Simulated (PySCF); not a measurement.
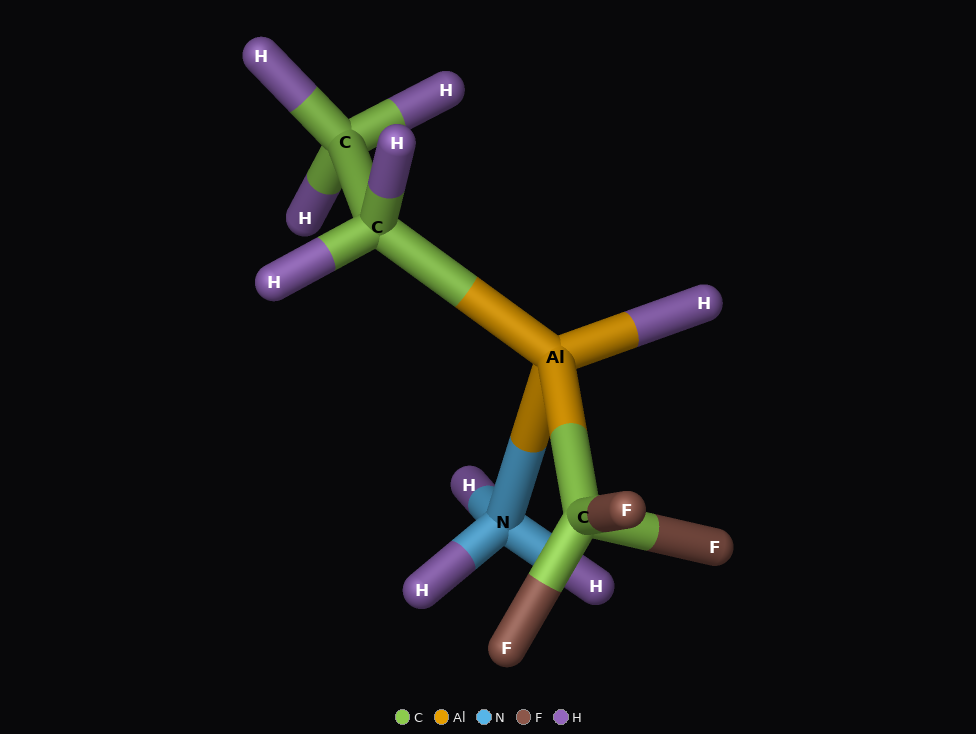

The computed structure is the end point of a GFN2-xTB optimisation. No frequency run is at hand to confirm it as a minimum. Method: CAM-B3LYP/def2-SVPD, gas phase (PySCF 2.14.0). Excitations: vertical, linear response.

### Estimate the dipole moment.

5.35 D.

### Give the lowest vertical singlet excitation at this level.

5.91 eV.

### What is the brightest of the 8 lowest singlets?

8.02 eV.

### Give the mean static polarisability at this level.

76.8 bohr³.

The geometry is semi-empirical. Around Al such bond lengths and angles can be off by a tenth of an ångström or more and by several degrees, and values that hang on the shape move with them.

Timing: the TDDFT CAM-B3LYP/def2-SVPD run behind this (17 atoms in its input) took 2 min on one thread of Intel Xeon at 2.7 GHz, with a peak memory of 1.1 GiB. The host was shared with other jobs.
